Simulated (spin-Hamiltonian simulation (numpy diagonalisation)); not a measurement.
# Simulated EPR of Cr⁵⁺

This powder spectrum is simulated, not measured: a spin Hamiltonian for Cr⁵⁺ with chosen parameters was diagonalised for many field directions at 9.8 GHz.

| parameter | value |
| --- | --- |
| electron spin S | 1/2 |
| g along x, y, z | 1.9358, 1.9460, 1.9701 |
| A(⁵³Cr) along x, y, z (MHz) | 21.6, 21.6, 98.4 |
| isotopes | enriched in ⁵³Cr |
| neighbouring atoms | 4 × Li, 29.6 MHz (isotropic) and a dipolar part of 0.880 MHz to ⁷Li |
| microwave frequency (GHz) | 9.8 |
| line width, peak to peak (mT) | 3 |

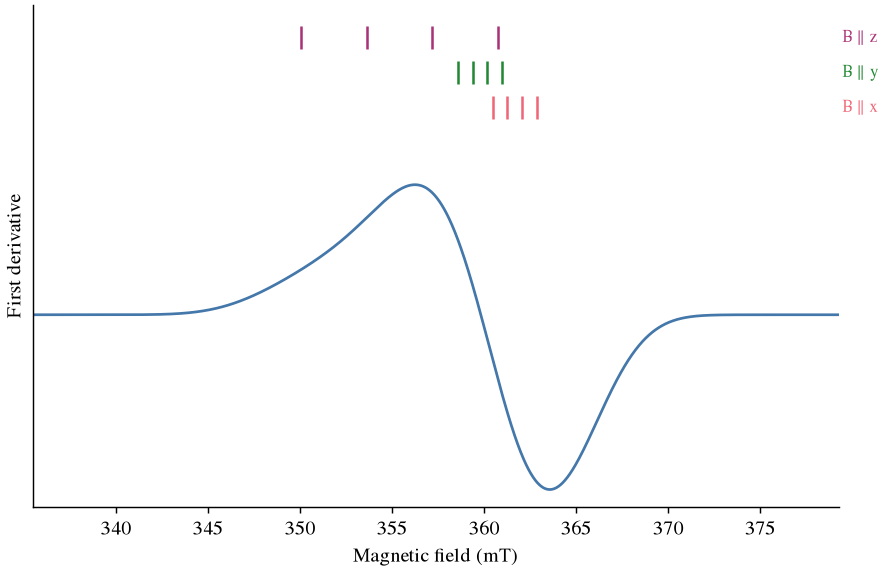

The marks above the curve show where single crystallites absorb with the field along the named axis, the nucleus included. The ⁷Li neighbours couple by only 1.1 mT a step, under the line width of 3 mT, so they broaden the lines without splitting them.
